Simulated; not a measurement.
The calculation's input:

```
crystal:
  periodic: [false, false, false]
  atoms:
    - { symbol: "N", position_ang: [2.8259, -1.1305, 0.089] }
    - { symbol: C, position_ang: [1.8836, -0.452, 0.1213] }
    - { symbol: Si, position_ang: [0.3653, 0.6486, 0.14] }
    - { symbol: C, position_ang: [-1.1676, -0.2757, -0.3017] }
    - { symbol: Cl, position_ang: [-1.5822, -1.4256, 0.9895] }
    - { symbol: H, position_ang: [0.2062, 1.3271, 1.4581] }
    - { symbol: H, position_ang: [0.5413, 1.7538, -0.8451] }
    - { symbol: H, position_ang: [-2.0206, 0.398, -0.422] }
    - { symbol: H, position_ang: [-1.0518, -0.8438, -1.229] }
basis:
  gaussian:
    orbitals: cc-pVDZ
hamiltonian:
  xc: pbe0
output:
  orbitals: {}
  forces: true
```

Run with:

```sh
python methods_c2h4clnsi.py
```

Not at a stationary point (largest force 1.1 eV/Å).

All numbers below come from SCF PBE0, Gaussian basis.

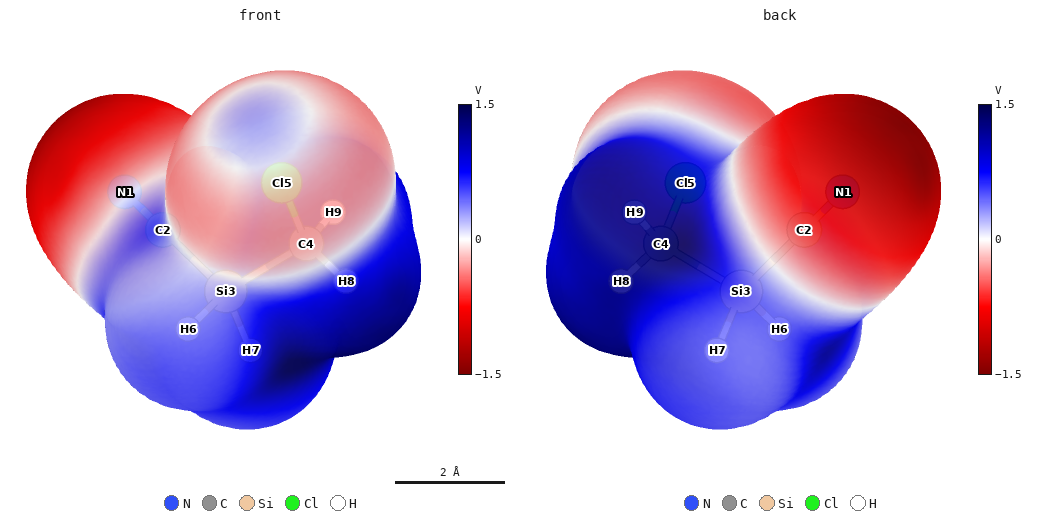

C2H4ClNSi. The molecular electrostatic potential painted on the density surface at 0.001 e/bohr³, seen from the front and from behind; red is negative and blue positive.

Q: Describe the electrostatic potential map.

A: The most negative region (about −1.4 V) lies over N1, the most positive (about +1.4 V) over Si3 and H8. Cl5 shows a σ-hole: about +0.3 V at the tip opposite its bond, against about −0.2 V on its flanks. N1 is a likely acceptor of a hydrogen bond.

The run behind this (9 atoms in its input) needed 5 s (wall time) on one thread of Arm Neoverse V1. The host was shared, and the program was a development build.
